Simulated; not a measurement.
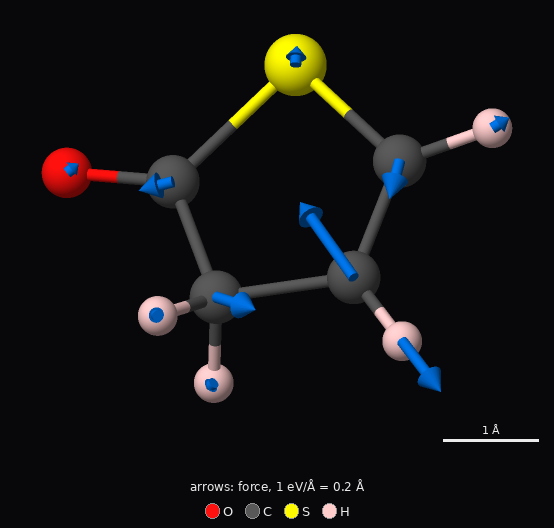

Starting geometry of C₄H₄OS (coarse preliminary run) with the computed forces as blue arrows. A ball-and-stick model, seen at a tilt.

The start comes from a force field.

Computed with an electronic-structure code, RKS PBE-D4/def2-SVP. (force threshold 0.03 eV/Å; at most 200 steps)

Q: Is this structure relaxed? If not, where do the atoms go?

A: It isn't relaxed: the largest force vector, on a C atom, is 5.99 eV/Å. The final displacements follow the starting forces only in part (cosine between the two patterns 0.66). The atom that moves furthest after the best rigid fit is an H atom (0.071 Å). By element the largest moves are H 0.071 Å, C 0.062 Å, S 0.032 Å, O 0.025 Å. Among the contacts that change: C–H 1.008 → 1.099 Å, C–S 1.783 → 1.841 Å, C–C 1.547 → 1.493 Å, C–C 1.487 → 1.532 Å. Among the angles between lasting bonds that change: C–C–H 105.4° → 113.2°, C–C–H 113.0° → 107.6°, O–C–C 122.6° → 127.2°. Over 5 accepted moves (6 points after the start) the energy falls by 9.33 kcal/mol. The largest force component goes from 5.9 to 0.006 eV/Å. The line search rejected the trial step at point 2 of the run, counted from 0.

Cost: the run behind this (10 atoms in its input) took 10 s on 4 threads of Arm Neoverse V1. Command: `dft run in.yaml --threads 4 --pin off --events-out ev --progress --plain --max-ram 10444MiB`. The host was shared, so the time is rough. The program was a development build.
